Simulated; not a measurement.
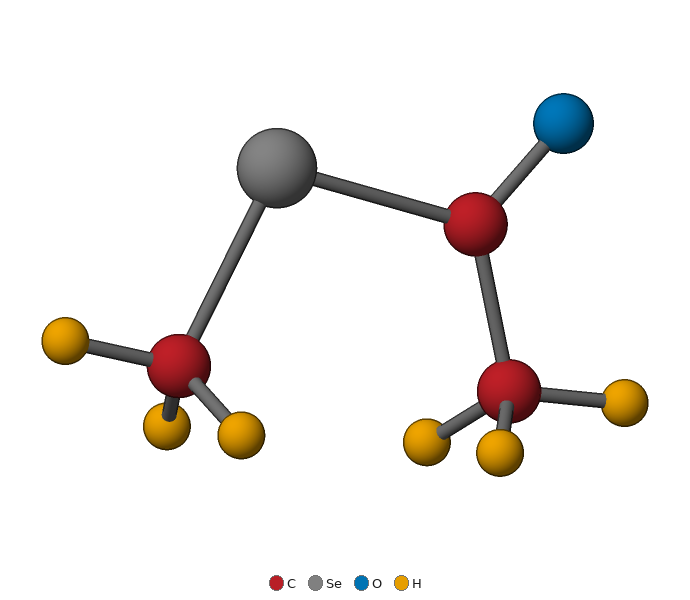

Source: calculation with the program.

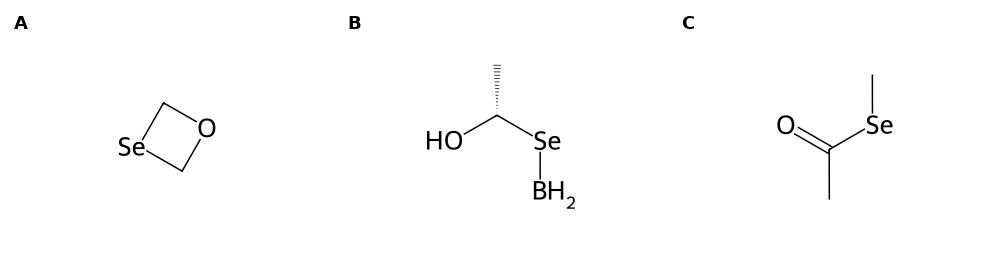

Question: The first picture shows one of the molecules drawn in the second. Which?

Answer: C, `C[Se]C(C)=O`.

Cost: 3 timed runs behind this (inputs of 8 to 12 atoms) took 25 s to 4 min of wall time each, on 2 to 4 threads of Arm Neoverse V1 or Arm Neoverse V2. The hosts were shared, and the program was a development build.
